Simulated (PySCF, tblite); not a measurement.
**C6H11AsSi: geometry, infrared bands and NMR shifts**

Wanted: the infrared bands and NMR shifts of C6H11AsSi (`C=CCC#CC[SiH2][AsH2]`), by calculation.

The runs use tblite 0.8.0 and PySCF 2.14.0, with density-fitted response routines of our own; the level of theory stands in each step. All values are computed, except where a source is named. Atoms are numbered from 0 throughout.

## (1) The starting structure

19 atoms, charge 0, multiplicity 1; geometry from: force field or distance geometry start.

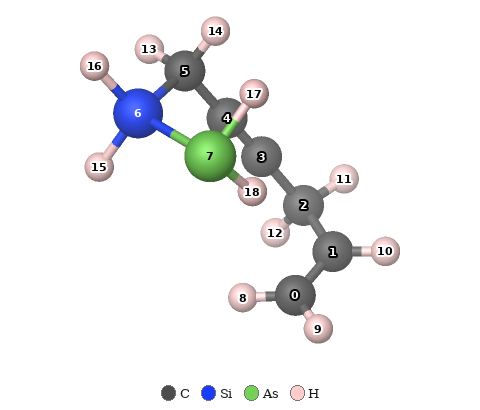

The starting geometry (carbon dark grey, silicon blue, arsenic green, hydrogen pink), atoms numbered; sticks join atoms by distance.

## (2) Optimising the geometry with GFN2-xTB

Job settings and geometry (Å):

```
{"job": {"kind": "relax", "xc": "GFN2-xTB", "basis": "xTB"}, "charge": 0, "multiplicity": 1}
C     -1.121800    -2.224700     1.340000
C     -1.484700    -1.124300     2.017200
C     -0.449800    -0.142500     2.512900
C      0.151900     0.568300     1.366800
C      0.651700     1.124800     0.442900
C      1.249500     1.802300    -0.716200
Si     1.507100     0.581000    -2.106000
As    -0.533900    -0.275000    -2.785300
H     -0.085600    -2.422900     1.099000
H     -1.894300    -2.926100     1.019800
H     -2.529800    -0.967200     2.263200
H     -0.955600     0.605900     3.166900
H      0.323900    -0.656700     3.105400
H      2.238400     2.230500    -0.421000
H      0.580400     2.625700    -1.055000
H      2.365600    -0.519200    -1.628000
H      2.150700     1.263100    -3.231600
H     -1.221500     1.119800    -2.697800
H     -0.951900    -0.653500    -1.323600
```

Run with:

```
OMP_NUM_THREADS=1 python probes_run.py task.json out
```

One launch serves the whole session: the jobs run in the order shown.

The log of the run:

```text
step      E/eV     max force
  0    -610.67104    2.057
  1    -610.67083    4.673
  2    -610.79906    1.052
  3    -610.82028    1.054
  4    -610.84160    0.348
  5    -610.85508    0.339
  6    -610.86052    0.292
  7    -610.86799    0.124
  8    -610.86945    0.075
  9    -610.87037    0.076
 10    -610.87106    0.069
 11    -610.87178    0.061
 12    -610.87225    0.052
 13    -610.87263    0.067
 14    -610.87299    0.061
 15    -610.87337    0.058
 16    -610.87377    0.056
 17    -610.87418    0.059
 18    -610.87459    0.061
 19    -610.87495    0.043
 20    -610.87524    0.045
 21    -610.87553    0.045
 22    -610.87592    0.067
 23    -610.87644    0.080
 24    -610.87703    0.080
 25    -610.87762    0.077
 26    -610.87821    0.072
 27    -610.87881    0.062
 28    -610.87940    0.061
 29    -610.87997    0.058
 30    -610.88057    0.064
 31    -610.88127    0.074
 32    -610.88194    0.068
 33    -610.88240    0.045
 34    -610.88272    0.040
 35    -610.88301    0.059
 36    -610.88331    0.065
 37    -610.88365    0.054
 38    -610.88399    0.043
 39    -610.88433    0.048
 40    -610.88472    0.060
 41    -610.88509    0.056
 42    -610.88541    0.043
 43    -610.88571    0.040
 44    -610.88604    0.046
 45    -610.88645    0.059
 46    -610.88698    0.070
 47    -610.88758    0.067
 48    -610.88812    0.049
 49    -610.88856    0.049
 50    -610.88894    0.053
 51    -610.88932    0.042
 52    -610.88972    0.070
 53    -610.89002    0.057
 54    -610.89050    0.050
 55    -610.89098    0.042
 56    -610.89133    0.030
 57    -610.89163    0.034
 58    -610.89187    0.036
 59    -610.89203    0.032
 60    -610.89216    0.024
 61    -610.89227    0.028
 62    -610.89239    0.030
 63    -610.89251    0.027
 64    -610.89261    0.022
 65    -610.89269    0.017
 66    -610.89275    0.018
 67    -610.89282    0.023
 68    -610.89290    0.024
 69    -610.89300    0.025
 70    -610.89309    0.024
 71    -610.89318    0.023
 72    -610.89329    0.026
 73    -610.89344    0.035
 74    -610.89369    0.053
 75    -610.89404    0.061
 76    -610.89448    0.051
 77    -610.89494    0.054
 78    -610.89520    0.062
 79    -610.89515    0.085
 80    -610.89572    0.034
 81    -610.89589    0.029
 82    -610.89644    0.045
 83    -610.89668    0.054
 84    -610.89766    0.060
 85    -610.89823    0.042
 86    -610.89872    0.046
 87    -610.89923    0.051
 88    -610.89989    0.078
 89    -610.89977    0.118
 90    -610.90128    0.097
 91    -610.90208    0.110
 92    -610.90395    0.125
 93    -610.90561    0.125
 94    -610.90849    0.110
 95    -610.91115    0.087
 96    -610.89031    0.612
 97    -610.91324    0.084
 98    -610.91449    0.082
 99    -610.91562    0.362
100    -610.92068    0.122
101    -610.92312    0.133
102    -610.92231    0.435
103    -610.92958    0.119
104    -610.93186    0.115
105    -610.92843    0.571
106    -610.93817    0.112
107    -610.94047    0.168
108    -610.93840    0.542
109    -610.94632    0.115
110    -610.94824    0.131
111    -610.95080    0.241
112    -610.95334    0.107
113    -610.95596    0.091
114    -610.95912    0.121
115    -610.96080    0.114
116    -610.96353    0.093
117    -610.96816    0.127
118    -610.97025    0.133
119    -610.97198    0.113
120    -610.97361    0.061
121    -610.97475    0.124
122    -610.97586    0.082
123    -610.97645    0.048
124    -610.97675    0.032
125    -610.97696    0.031
126    -610.97726    0.051
127    -610.97778    0.075
128    -610.97849    0.074
129    -610.97928    0.063
130    -610.97997    0.058
131    -610.98055    0.080
132    -610.98100    0.066
133    -610.98150    0.052
134    -610.98194    0.039
135    -610.98216    0.031
136    -610.98231    0.035
137    -610.98253    0.042
138    -610.98279    0.038
139    -610.98311    0.030
140    -610.98344    0.036
141    -610.98374    0.040
142    -610.98397    0.042
143    -610.98417    0.029
144    -610.98431    0.024
145    -610.98446    0.026
146    -610.98461    0.033
147    -610.98494    0.047
148    -610.98531    0.046
149    -610.98568    0.040
150    -610.98596    0.048
151    -610.98625    0.045
152    -610.98659    0.038
153    -610.98699    0.036
154    -610.98736    0.030
155    -610.98765    0.028
156    -610.98787    0.024
157    -610.98806    0.026
158    -610.98823    0.028
159    -610.98839    0.031
160    -610.98855    0.033
161    -610.98876    0.037
162    -610.98907    0.040
163    -610.98947    0.052
164    -610.98990    0.056
165    -610.99031    0.038
166    -610.99060    0.023
167    -610.99078    0.023
168    -610.99089    0.022
169    -610.99098    0.031
170    -610.99107    0.022
171    -610.99120    0.024
172    -610.99140    0.030
173    -610.99164    0.033
174    -610.99194    0.033
175    -610.99221    0.031
176    -610.99248    0.028
177    -610.99275    0.039
178    -610.99309    0.046
179    -610.99343    0.043
180    -610.99387    0.041
181    -610.99423    0.030
182    -610.99446    0.030
183    -610.99467    0.025
184    -610.99485    0.026
185    -610.99496    0.019
186    -610.99502    0.014
187    -610.99506    0.012
188    -610.99509    0.011
189    -610.99515    0.011
190    -610.99521    0.014
191    -610.99527    0.015
192    -610.99532    0.011
193    -610.99535    0.012
194    -610.99538    0.012
195    -610.99542    0.013
196    -610.99546    0.014
197    -610.99550    0.015
198    -610.99555    0.015
199    -610.99561    0.018
200    -610.99568    0.018
201    -610.99575    0.019
202    -610.99585    0.018
203    -610.99601    0.031
204    -610.99625    0.043
205    -610.99654    0.040
206    -610.99676    0.034
207    -610.99681    0.057
208    -610.99696    0.026
209    -610.99701    0.030
210    -610.99707    0.013
211    -610.99711    0.017
212    -610.99714    0.018
213    -610.99717    0.016
214    -610.99722    0.018
215    -610.99726    0.013
216    -610.99730    0.011
217    -610.99732    0.011
218    -610.99735    0.010
```

The steps of the relaxation: (not every step is listed)

| step | energy from step 0 (eV) | largest force (eV/Å) |
| --- | --- | --- |
| 0 | 0.0000 | 2.0573 |
| 1 | 0.0002 | 4.6728 |
| 2 | -0.1280 | 1.0521 |
| 3 | -0.1492 | 1.0544 |
| 4 | -0.1706 | 0.3478 |
| 5 | -0.1840 | 0.3389 |
| 6 | -0.1895 | 0.2922 |
| 7 | -0.1970 | 0.1240 |
| 8 | -0.1984 | 0.0754 |
| 28 | -0.2084 | 0.0605 |
| 48 | -0.2171 | 0.0493 |
| 68 | -0.2219 | 0.0242 |
| 88 | -0.2289 | 0.0778 |
| 108 | -0.2674 | 0.5422 |
| 128 | -0.3075 | 0.0745 |
| 148 | -0.3143 | 0.0459 |
| 168 | -0.3199 | 0.0221 |
| 188 | -0.3241 | 0.0110 |
| 208 | -0.3259 | 0.0264 |
| 213 | -0.3261 | 0.0163 |
| 214 | -0.3262 | 0.0179 |
| 215 | -0.3262 | 0.0135 |
| 216 | -0.3263 | 0.0114 |
| 217 | -0.3263 | 0.0110 |
| 218 | -0.3263 | 0.0097 |

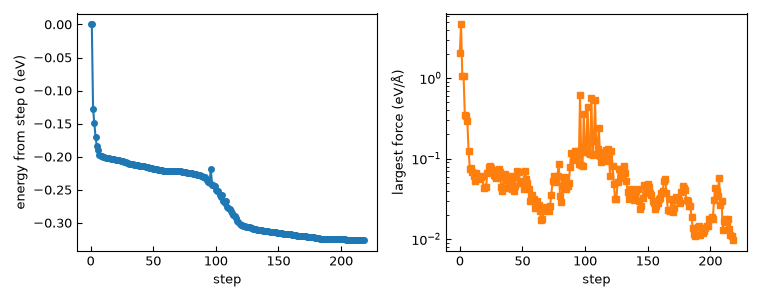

Energy and largest force along the relaxation.

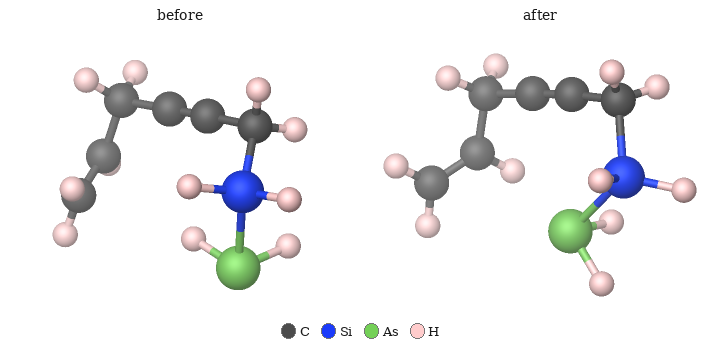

Before and after, at one scale.

Distances of close pairs at the start and the end, largest changes first:

| bond | before (Å) | after (Å) | change (Å) |
| --- | --- | --- | --- |
| As7–H18 | 1.567 | 1.500 | -0.067 |
| C5–Si6 | 1.868 | 1.929 | +0.061 |
| As7–H17 | 1.558 | 1.504 | -0.053 |
| C4–C5 | 1.470 | 1.441 | -0.029 |
| C5–H13 | 1.117 | 1.090 | -0.027 |
| C0–C1 | 1.342 | 1.319 | -0.023 |
| C2–C3 | 1.477 | 1.454 | -0.023 |
| C5–H14 | 1.114 | 1.092 | -0.022 |

The next job starts from the end point, and lists it.

## (3) Infrared spectrum with GFN2-xTB

Job settings and geometry (Å):

```
{"job": {"kind": "ir", "xc": "GFN2-xTB", "basis": "xTB"}, "charge": 0, "multiplicity": 1}
C     -1.367756    -2.436395     1.653487
C     -1.395136    -1.117513     1.680999
C     -0.395529    -0.261772     2.402837
C      0.319747     0.532736     1.417016
C      0.886339     1.185630     0.583391
C      1.530879     1.901435    -0.488139
Si     1.260756     0.938967    -2.137449
As    -0.455672    -0.587772    -1.788168
H     -0.622042    -3.002453     2.188384
H     -2.099651    -3.007218     1.106827
H     -2.154643    -0.570029     1.133163
H     -0.906553     0.407821     3.103587
H      0.311387    -0.882783     2.959437
H      2.594709     2.008560    -0.274396
H      1.107295     2.905281    -0.557008
H      2.519140     0.240386    -2.460678
H      1.074113     1.950999    -3.193453
H     -0.732652    -0.695970    -3.262689
H     -1.484534     0.499341    -1.697506
```

The log of the run:

```text
mode    cm-1     km/mol
  1      19.1      0.09
  2      32.5      0.07
  3      45.5      0.09
  4      69.4      0.11
  5     109.1      0.60
  6     139.6      0.08
  7     163.5      0.62
  8     210.8      3.51
  9     278.0      0.69
 10     355.4      5.67
 11     362.5     12.08
 12     383.2     15.01
 13     394.2     14.05
 14     418.5      7.15
 15     555.2      4.48
 16     606.1     32.66
 17     637.3     75.38
 18     643.9     92.18
 19     676.9      5.32
 20     723.7    179.74
 21     752.5    100.86
 22     803.8    278.82
 23     825.4      2.07
 24     884.9     14.47
 25     907.3      7.00
 26     950.7      2.77
 27    1009.2     52.87
 28    1013.0    131.29
 29    1083.4      4.54
 30    1116.0      0.19
 31    1168.5      0.50
 32    1176.4      5.02
 33    1214.9     68.35
 34    1261.7      5.74
 35    1295.9     12.39
 36    1409.9      1.78
 37    1439.7      1.42
 38    1444.1      2.04
 39    1714.0     13.08
 40    1900.1    733.10
 41    1925.3    542.60
 42    2147.9    510.31
 43    2158.5    249.14
 44    2391.2      5.72
 45    2922.9     35.43
 46    2955.7     32.32
 47    2959.0     30.39
 48    2976.9     35.07
 49    3022.7     51.07
 50    3092.1     19.40
 51    3118.0     44.31
```

The strongest bands and the atoms that carry them (share of the mass-weighted mode):

| cm⁻¹ | km/mol | atoms |
| --- | --- | --- |
| 724 | 179.7 | Si6 26 %, C5 22 %, H16 14 %, H15 12 % |
| 752 | 100.9 | H13 29 %, C5 26 %, H14 22 %, H15 12 % |
| 804 | 278.8 | H16 45 %, H15 44 % |
| 1013 | 131.3 | H18 37 %, H17 37 %, H10 13 % |
| 1900 | 733.1 | H17 97 % |
| 1925 | 542.6 | H18 97 % |
| 2148 | 510.3 | H15 60 %, H16 36 % |
| 2158 | 249.1 | H16 61 %, H15 37 % |

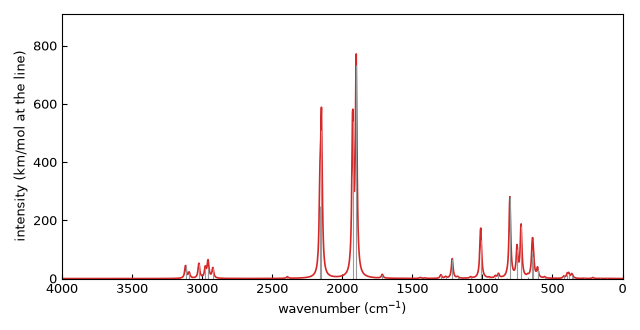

The infrared spectrum from these modes, unscaled. Lines are broadened to a width of 14 cm⁻¹ (Lorentzian).

## (4) NMR shieldings: PBE0/pcSseg-1

The job, as its differences from that of step 3:

```diff
@@ -1,2 +1,2 @@
-{"job": {"kind": "ir", "xc": "GFN2-xTB", "basis": "xTB"}, "charge": 0, "multiplicity": 1}
+{"job": {"kind": "nmr", "xc": "PBE0", "basis": "pcSseg-1"}, "charge": 0, "multiplicity": 1}
 C     -1.367756    -2.436395     1.653487
```

Method: GIAO PBE0/pcSseg-1 NMR shielding, non-relativistic, gas phase.

The log of the run:

```text
coarse grid: 72016 points
cycle   1  E = -2759.5184927451  dE =  1.677e-02  |g| = 7.751e-01  |ddm| = 4.418e+00
cycle   2  E = -2759.5276137833  dE = -9.121e-03  |g| = 5.777e-01  |ddm| = 1.059e+00
cycle   3  E = -2759.5769292494  dE = -4.932e-02  |g| = 9.098e-02  |ddm| = 6.106e-01
cycle   4  E = -2759.5786575873  dE = -1.728e-03  |g| = 3.216e-02  |ddm| = 1.274e-01
cycle   5  E = -2759.5788651224  dE = -2.075e-04  |g| = 1.509e-02  |ddm| = 3.481e-02
cycle   6  E = -2759.5789209579  dE = -5.584e-05  |g| = 3.238e-03  |ddm| = 1.510e-02
cycle   7  E = -2759.5789231017  dE = -2.144e-06  |g| = 1.053e-03  |ddm| = 3.361e-03
final grid: 151344 points
cycle   8  E = -2759.5789306485  dE =  4.657e-07  |g| = 1.803e-03  |ddm| = 5.215e-03
cycle   9  E = -2759.5789288257  dE =  1.823e-06  |g| = 3.256e-03  |ddm| = 3.876e-03
cycle  10  E = -2759.5789314420  dE = -2.616e-06  |g| = 3.062e-04  |ddm| = 2.480e-03
cycle  11  E = -2759.5789314649  dE = -2.290e-08  |g| = 4.365e-05  |ddm| = 2.717e-04
cycle  12  E = -2759.5789314654  dE = -4.975e-10  |g| = 1.042e-05  |ddm| = 5.607e-05
converged SCF energy = -2759.5789314654

GIAO shielding tensors (ppm)
atom      isotropic    diamagn.    paramagn.     s11        s22        s33       span
  0 C       63.433     253.651    -190.218    -47.793     79.719    158.372    206.166
  1 C       41.702     258.451    -216.748    -81.247     50.937    155.416    236.662
  2 C      158.210     252.583     -94.373    145.718    157.420    171.491     25.773
  3 C      100.947     270.561    -169.614     16.744     22.180    263.916    247.172
  4 C       98.636     267.188    -168.552     12.856     26.498    256.554    243.698
  5 C      186.790     257.662     -70.873    176.323    182.707    201.338     25.015
  6 Si     386.398     879.981    -493.583    324.253    390.420    444.521    120.268
  7 As    2024.837    2879.512    -854.675   1890.573   1970.596   2213.343    322.770
  8 H       26.308      31.127      -4.819     22.708     25.909     30.308      7.600
  9 H       26.369      30.340      -3.970     22.952     25.796     30.361      7.409
 10 H       25.614      33.904      -8.290     22.147     26.475     28.219      6.072
 11 H       28.539      29.095      -0.556     23.772     26.951     34.894     11.122
 12 H       28.762      31.478      -2.715     24.740     27.508     34.040      9.300
 13 H       29.699      28.976       0.722     24.090     27.303     37.703     13.613
 14 H       29.892      29.863       0.030     24.431     27.541     37.706     13.275
 15 H       27.171      28.857      -1.685     23.163     24.991     33.361     10.197
 16 H       26.894      28.248      -1.354     22.536     24.829     33.318     10.782
 17 H       30.155      29.792       0.364     22.733     23.600     44.134     21.401
 18 H       30.203      31.963      -1.760     23.114     25.273     42.223     19.108
```

Wall time 93 s (1 thread of Intel Xeon at 2.70GHz, shared host); peak memory 1.1 GiB.

The references, computed at this level on geometries of the same kind, shield at (ppm): 1H TMS 31.72, 13C TMS 186.9, 29Si TMS 349.2, 75As AsH3 1989. Their shielding less the atom's gives the shift. The references are single molecules in the gas phase. Shifts against hydride references such as AlH4− lie on their own scale. Atoms listed in one row are averaged.

| atoms | environment | σ (ppm) | δ (ppm) |
| --- | --- | --- | --- |
| C1 | alkene CH | 41.7 | 145.2 |
| C0 | terminal =CH2 carbon | 63.4 | 123.5 |
| C4 | alkyne carbon | 98.6 | 88.3 |
| C3 | alkyne carbon | 100.9 | 86.0 |
| C2 | allylic sp3 CH2 | 158.2 | 28.7 |
| C5 | propargylic sp3 CH2 bonded to Si | 186.8 | 0.1 |
| H10 | hydrogen on an alkene CH | 25.61 | 6.10 |
| H8 | hydrogen on a terminal =CH2 carbon | 26.31 | 5.41 |
| H9 | hydrogen on a terminal =CH2 carbon | 26.37 | 5.35 |
| H15, H16 | hydrogen on a silicon bonded to C, As | 27.03 | 4.68 |
| H11, H12 | hydrogen on an allylic sp3 CH2 | 28.65 | 3.07 |
| H13, H14 | hydrogen on a propargylic sp3 CH2 bonded to Si | 29.80 | 1.92 |
| H17, H18 | hydrogen on an arsenic bonded to Si | 30.18 | 1.54 |
| Si6 | silicon bonded to C, As, 2 H | 386.4 | -37.2 |
| As7 | arsenic bonded to Si, 2 H | 2025 | -36 |

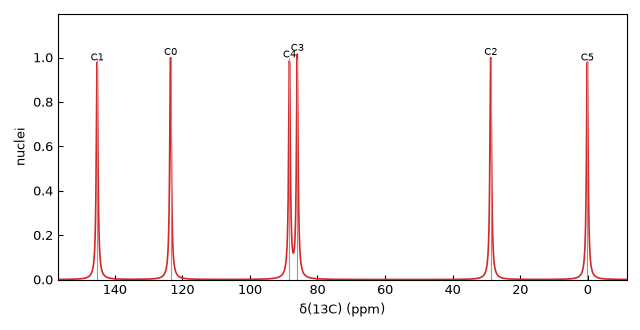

13C lines at the computed shifts, without couplings. Lines are broadened to a width of 0.58 ppm (Lorentzian).

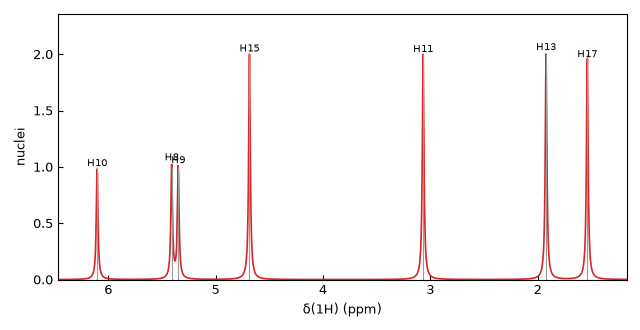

1H lines at the computed shifts, without couplings. Lines are broadened to a width of 0.02 ppm (Lorentzian).

The run also stored atomic charges by several schemes (e):

| atoms | Mulliken | IAO | Hirshfeld | ESP fit |
| --- | --- | --- | --- | --- |
| C0 | -0.14 | -0.32 | -0.10 | -0.63 |
| C1 | -0.25 | -0.12 | -0.04 | 0.03 |
| C2 | -0.15 | -0.27 | -0.05 | -0.16 |
| C3 | -0.12 | -0.08 | -0.06 | -0.10 |
| C4 | -0.14 | -0.07 | -0.07 | -0.14 |
| C5 | -0.46 | -0.54 | -0.14 | -0.24 |
| Si6 | 0.61 | 0.56 | 0.28 | 0.45 |
| As7 | -0.33 | -0.02 | 0.06 | -0.10 |

Mulliken charges:

C0 -0.14; C1 -0.25; C2 -0.15; C3 -0.12; C4 -0.14; C5 -0.46; Si6 0.61; As7 -0.33; H8 0.11; H9 0.12; H10 0.12; H11 0.16; H12 0.14; H13 0.17; H14 0.17; H15 -0.06; H16 -0.07; H17 0.06; H18 0.07

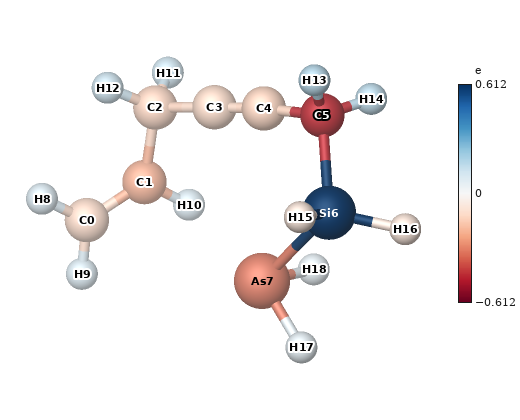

Mulliken charges, as colours on the atoms.

Mayer bond orders: C0–C1 1.99, C1–C2 1.05, C2–C3 1.07, C3–C4 2.61, C4–C5 1.15, C5–Si6 0.84, Si6–As7 0.97.

Orbitals, density, ELF and potential are computed afterwards from the orbital file.

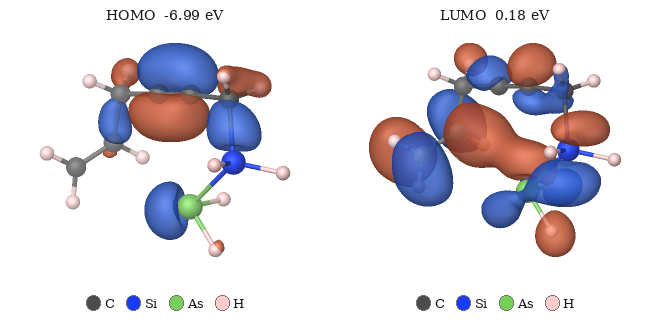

Frontier orbitals at PBE0/pcSseg-1; each surface holds 70 % of the orbital's density, blue and red mark the sign.

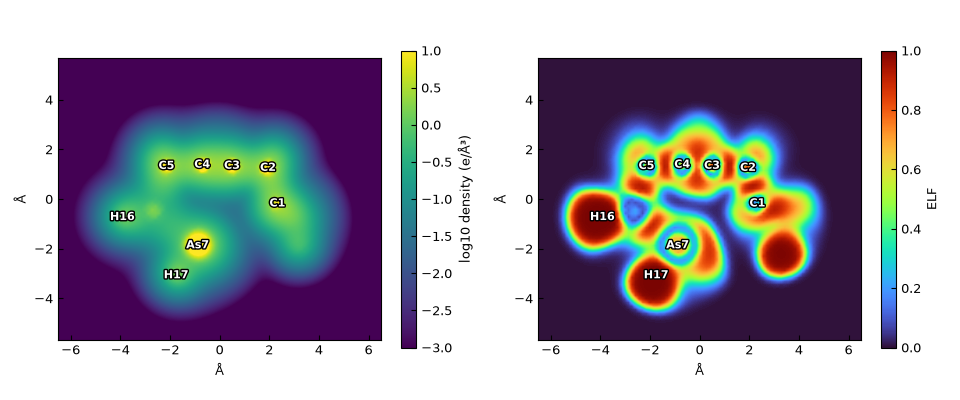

Density (left) and ELF (right) in a plane through or near 8 of the atoms.

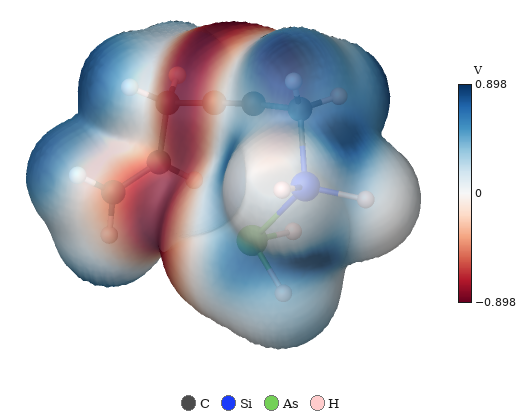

Electrostatic potential on the surface of density 0.002 e/bohr³; red is low, blue high. It runs from -0.90 V near C0 to 0.85 V near H13.

## (5) Summary of results

```
                                                              quantity                                         value
                             strongest single infrared mode (GFN2-xTB)                         1900 cm⁻¹, 733 km/mol
                                          zero-point energy (GFN2-xTB)                                 85.6 kcal/mol
                                13C shifts against TMS (PBE0/pcSseg-1)       145.2, 123.5, 88.3, 86.0, 28.7, 0.1 ppm
1H shifts against TMS (PBE0/pcSseg-1, means over atoms taken as alike)  6.10, 5.41, 5.35, 4.68, 3.07, 1.92, 1.54 ppm
                               29Si shifts against TMS (PBE0/pcSseg-1)                                     -37.2 ppm
                              75As shifts against AsH3 (PBE0/pcSseg-1)                                       -36 ppm
                                 surface potential, least and greatest                            -0.90 V and 0.85 V
```

What this shows: The optimisation took 218 steps and gained 0.326 eV; among the close pairs (by a distance rule), As7–H18 changed most, from 1.567 to 1.500 Å. All 51 modes are real, so the xTB geometry is a minimum. The strongest single mode, at 1900 cm⁻¹, moves mainly H17. GFN2-xTB is a fitted tight-binding method: band positions and strengths are rough. Its intensities can rank the bands wrongly. The most deshielded carbon is C1 (alkene CH), at 145.2 ppm: an sp2 carbon of a C=C bond. H10 (hydrogen on an alkene CH) lies farthest downfield among hydrogen, at 6.10 ppm; olefinic region. At PBE0/pcSseg-1: The largest span, 323 ppm, is at As7, where the paramagnetic term is -855 ppm. Spin-orbit coupling is left out, which matters for shieldings and couplings at and beside the heavy atoms.
